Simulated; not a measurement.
# How much does Nb in Ru(0001), 2x2 scatter?, part 3 of 3

Aim: the resistance that Nb in Ru(0001), 2x2 adds to the host.

unnamed code; plane-wave DFT, PBE, PAW files; ballistic transport by layer matching (Landauer), zero bias; PAW set soft_1 (the session's first sound run).

So far, resistivity per at.% scaled from this dense plane, with the factor 3/4 for isotropic scattering (µΩ cm): step 3 (resistance at ideal sites) 2.74.

## (5) Transmission after relaxation, relaxed yes

The transmission is solved again on the relaxed atoms.

This step: plane-wave DFT, PBE, PAW files; ballistic transport by layer matching (Landauer), zero bias; PAW set soft_1.

File input.yaml:

```yaml
crystal:
  lattice:
    - [5.4116, 0.0, 0.0]
    - [-2.7058, 4.6865830751, 0.0]
    - [0.0, 0.0, 34.2552]
  atoms:
    - { symbol: Ru, position: [0.1666666667, 0.3333333333, 0.03125] }
    - { symbol: Ru, position: [0.1666666667, 0.8333333333, 0.03125] }
    - { symbol: Ru, position: [0.6666666667, 0.3333333333, 0.03125] }
    - { symbol: Ru, position: [0.6666666667, 0.8333333333, 0.03125] }
    - { symbol: Ru, position: [0.3333333333, 0.1666666667, 0.09375] }
    - { symbol: Ru, position: [0.3333333333, 0.6666666667, 0.09375] }
    - { symbol: Ru, position: [0.8333333333, 0.1666666667, 0.09375] }
    - { symbol: Ru, position: [0.8333333333, 0.6666666667, 0.09375] }
    - { symbol: Ru, position: [0.1666666667, 0.3333333333, 0.15625] }
    - { symbol: Ru, position: [0.1666666667, 0.8333333333, 0.15625] }
    - { symbol: Ru, position: [0.6666666667, 0.3333333333, 0.15625] }
    - { symbol: Ru, position: [0.6666666667, 0.8333333333, 0.15625] }
    - { symbol: Ru, position: [0.3333333333, 0.1666666667, 0.21875] }
    - { symbol: Ru, position: [0.3333333333, 0.6666666667, 0.21875] }
    - { symbol: Ru, position: [0.8333333333, 0.1666666667, 0.21875] }
    - { symbol: Ru, position: [0.8333333333, 0.6666666667, 0.21875] }
    - { symbol: Ru, position: [0.1666666667, 0.3333333333, 0.28125] }
    - { symbol: Ru, position: [0.1666666667, 0.8333333333, 0.28125] }
    - { symbol: Ru, position: [0.6666666667, 0.3333333333, 0.28125] }
    - { symbol: Ru, position: [0.6666666667, 0.8333333333, 0.28125] }
    - { symbol: Ru, position: [0.3330217404, 0.1669782596, 0.3432732696] }
    - { symbol: Ru, position: [0.3330217404, 0.6660434809, 0.3432732696] }
    - { symbol: Ru, position: [0.8339565191, 0.1669782596, 0.3432732696] }
    - { symbol: Ru, position: [0.8333333333, 0.6666666667, 0.3434019975] }
    - { symbol: Ru, position: [0.1666666667, 0.3333333333, 0.4060137611] }
    - { symbol: Ru, position: [0.1640490373, 0.8320245187, 0.4051740086] }
    - { symbol: Ru, position: [0.6679754813, 0.3359509627, 0.4051740086] }
    - { symbol: Ru, position: [0.6679754813, 0.8320245187, 0.4051740086] }
    - { symbol: Ru, position: [0.3351488943, 0.1648511057, 0.4671794621] }
    - { symbol: Ru, position: [0.3351488943, 0.6702977885, 0.4671794621] }
    - { symbol: Ru, position: [0.8297022115, 0.1648511057, 0.4671794621] }
    - { symbol: Ru, position: [0.8333333333, 0.6666666667, 0.4686844016] }
    - { symbol: Nb, position: [0.1666666667, 0.3333333333, 0.5310619059] }
    - { symbol: Ru, position: [0.1645291864, 0.8322645932, 0.5310615491] }
    - { symbol: Ru, position: [0.6677354068, 0.3354708136, 0.5310615491] }
    - { symbol: Ru, position: [0.6677354068, 0.8322645932, 0.5310615491] }
    - { symbol: Ru, position: [0.3351458605, 0.1648541395, 0.5949643658] }
    - { symbol: Ru, position: [0.3351458605, 0.670291721, 0.5949643658] }
    - { symbol: Ru, position: [0.829708279, 0.1648541395, 0.5949643658] }
    - { symbol: Ru, position: [0.8333333333, 0.6666666667, 0.593460468] }
    - { symbol: Ru, position: [0.1666666667, 0.3333333333, 0.6561620612] }
    - { symbol: Ru, position: [0.1639293907, 0.8319646953, 0.6569662716] }
    - { symbol: Ru, position: [0.6680353047, 0.3360706093, 0.6569662716] }
    - { symbol: Ru, position: [0.6680353047, 0.8319646953, 0.6569662716] }
    - { symbol: Ru, position: [0.3333333333, 0.1666666667, 0.71875] }
    - { symbol: Ru, position: [0.3333333333, 0.6666666667, 0.71875] }
    - { symbol: Ru, position: [0.8333333333, 0.1666666667, 0.71875] }
    - { symbol: Ru, position: [0.8333333333, 0.6666666667, 0.71875] }
    - { symbol: Ru, position: [0.1666666667, 0.3333333333, 0.78125] }
    - { symbol: Ru, position: [0.1666666667, 0.8333333333, 0.78125] }
    - { symbol: Ru, position: [0.6666666667, 0.3333333333, 0.78125] }
    - { symbol: Ru, position: [0.6666666667, 0.8333333333, 0.78125] }
    - { symbol: Ru, position: [0.3333333333, 0.1666666667, 0.84375] }
    - { symbol: Ru, position: [0.3333333333, 0.6666666667, 0.84375] }
    - { symbol: Ru, position: [0.8333333333, 0.1666666667, 0.84375] }
    - { symbol: Ru, position: [0.8333333333, 0.6666666667, 0.84375] }
    - { symbol: Ru, position: [0.1666666667, 0.3333333333, 0.90625] }
    - { symbol: Ru, position: [0.1666666667, 0.8333333333, 0.90625] }
    - { symbol: Ru, position: [0.6666666667, 0.3333333333, 0.90625] }
    - { symbol: Ru, position: [0.6666666667, 0.8333333333, 0.90625] }
    - { symbol: Ru, position: [0.3333333333, 0.1666666667, 0.96875] }
    - { symbol: Ru, position: [0.3333333333, 0.6666666667, 0.96875] }
    - { symbol: Ru, position: [0.8333333333, 0.1666666667, 0.96875] }
    - { symbol: Ru, position: [0.8333333333, 0.6666666667, 0.96875] }
kpoints:
  mp_grid: { grid: [5, 5, 1] }
hamiltonian:
  xc: pbe
  pseudopotentials: { kind: paw, paw: { folder: soft_1 } }
scf:
  occupations: { method: fermi_dirac, width: 0.1 }
output:
  transmission:
    leads: [[0, 8]]
    kmesh: [10, 10]
    e_range: [-0.05, 0.05]
    de: 0.05
  write_potential: true
  write_density: true
  volumetric_format: npy
```

The run is started by

```sh
$ dft run input.yaml --threads 4 --pin off --max-ram 15360MiB --backend cpu --events-out ev --progress --plain --runs-dir out
```

Numbers of over 12 decimals in the logs are rounded to 6 here.

Log:

```text
[...]
Crystal: 64 atoms, lattice volume = 868.777 Å³
Basis set: ecut = 420 eV, 16909 PW (Γ)
Bands: 613, of which v1, the nominal top of the filled ones, is band 511 counted from 1 (510 counted from 0)
Symmetry: 6 space group operations
[...]
k-points: 5 of 25 (time reversal used)
[...]
SCF iter   1: F=—  HF=-374958.578102 eV  |F-HF|=—  |Δ(HF+E_count)|=         —  Δρ=1.30e-1  dr2=3.40e2  ethr=3.10e-3  ⟨swp⟩=5.0  Hψ=9976  notcnv=0
[...]
SCF iter  10: F=-374913.499382 eV  HF=-374913.499382 eV  |F-HF|=7.46e-8  |Δ(HF+E_count)|=   1.18e-8  Δρ=8.64e-7  dr2=7.66e-8  ethr=9.79e-12  ⟨swp⟩=7.2  Hψ=8777  notcnv=0
SCF 1 converged in 10 iterations: F = -374913.499382 eV  dr2 = 7.66e-8
[...]
transmission: 89 of 882 steps passed
transmission: 179 of 882 steps passed
[...]
transmission: 882 of 882 steps passed
SCF converged after 10 iterations
Free energy (F): -374913.499382 eV
[...]
Internal energy: -374911.515108 eV  (E = F + TS)
E sigma→0 (E₀):  -374912.507245 eV
Entropy (-TS):   -1.984274 eV (-31.004 meV/atom)
Fermi energy:    23.380863 eV
[...]
--- Band table (eV; the first three rows and the last of 5) ---
  k-point 0: bands = [... 507 lower, 24.1645, 24.1686, 24.1792, 24.1792, 24.2228, 24.2228, 24.2677, 24.3224, ... 98 higher]
  k-point 1: bands = [... 507 lower, 23.5908, 23.6239, 23.8734, 23.8904, 23.9160, 23.9344, 23.9547, 23.9584, ... 98 higher]
  k-point 2: bands = [... 507 lower, 23.0897, 23.1288, 23.1340, 23.1623, 23.2269, 23.2818, 23.3030, 23.4187, ... 98 higher]
  k-point 4: bands = [... 507 lower, 23.0224, 23.0226, 23.0459, 23.0983, 23.1107, 23.1805, 23.3520, 23.3829, ... 98 higher]
--- Transmission ---
  basis      : 223 plane waves across, 63 finite elements along
  points     : 14, standing for a mesh of 10 x 10
[...]
channels       : 5.280000e0 a spin
[...]
junction   : crystal 0 to crystal 0, 3.58 to 33.56 Å
    transmission   : 4.202210e0 a spin
[...]
```

Elapsed: 2.9 min, on 4 threads of Intel Xeon Platinum 8488C (Sapphire Rapids), shared host; peak memory 8.3 GiB; 11 min of CPU time.

Numbers from this step:

```
free energy                                    : -374913.4994 eV
energy at zero smearing                        : -374912.5072 eV
transmission per spin nearest the Fermi level  : 4.202
open channels per spin nearest the Fermi level : 5.28
step of the lead's potential                   : 2.4 meV
```

Per spin. Table of transmission, zone mean by energy, zero at the Fermi level:

| energy (eV) | transmission, zone mean |
| --- | --- |
| -0.0500 | 4.10 |
| 0.0000 | 4.20 |
| 0.0500 | 4.36 |

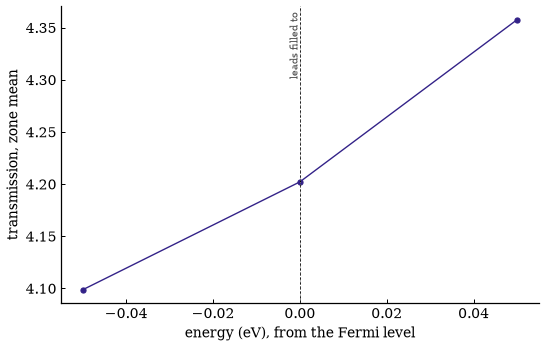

Transmission, zone mean, plotted against energy.

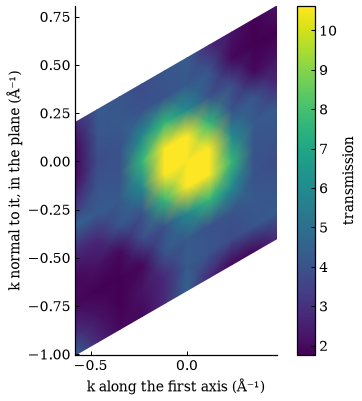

Transmission over k1 and k2. At 0.0000 eV from the Fermi level.

Over the solved energies the transmission per spin lies between 4.10 and 4.36, out of 5.5 channels of the lead on average (up to 6.06).

## (6) Resistance after relaxation

This step: plane-wave DFT, PBE, PAW files; ballistic transport by layer matching (Landauer), zero bias; area resistance of the defect plane and resistivity an atomic per cent; PAW set soft_1.

Numbers from this step:

* area resistance: 0.1806 fΩ m²
* T over the leads' mean channel count: 0.7672
* resistivity per at.% scaled from this dense plane, with the factor 3/4 for isotropic scattering: 2.531 µΩ cm

Averaged over the energies near the Fermi level, 76.7 % of the channels pass, which makes 0.181 fΩ m², against 0.196 on ideal sites.

## (7) Results

- share of channels that pass, rigid: 0.739
- area resistance, rigid: 0.196 fΩ m²
- resistivity per at.% from the area resistance, times 3/4, rigid: 2.74 µΩ cm
- share of channels that pass, relaxed: 0.767
- area resistance, relaxed: 0.181 fΩ m²
- resistivity per at.% from the area resistance, times 3/4, relaxed: 2.53 µΩ cm

The plane of defects adds 0.18 fΩ m². Scaled to one atomic per cent that is 3.4 µΩ cm as it stands and 2.5 with the factor 3/4 for isotropic scattering on a spherical Fermi surface; with the reflection in place of the resistance taken as linear in the density it would be 1.9. These are rough estimates of the dilute value, not bounds. One Nb in each 2x2 cell reflects 23 % of the lead's channels. The relaxed cell differs by -7.8 % in resistance; between the two runs the lead's own channel count goes from 5.92 to 5.5, so sampling may have a part in it. The defects form a dense periodic sheet that scatters coherently, unlike a dilute random alloy. T and N are means over the solved energies nearest the Fermi level.

[Logs are printed without paths, hosts, clocks, repeated set-up lines and the standing remarks that a program may print on its own settings, such as how far it seeks lower states.]

[Hosts, paths, dates, database ids (printed as entryN), source tags and the programs' standing remarks are cut or masked in the printed files.]
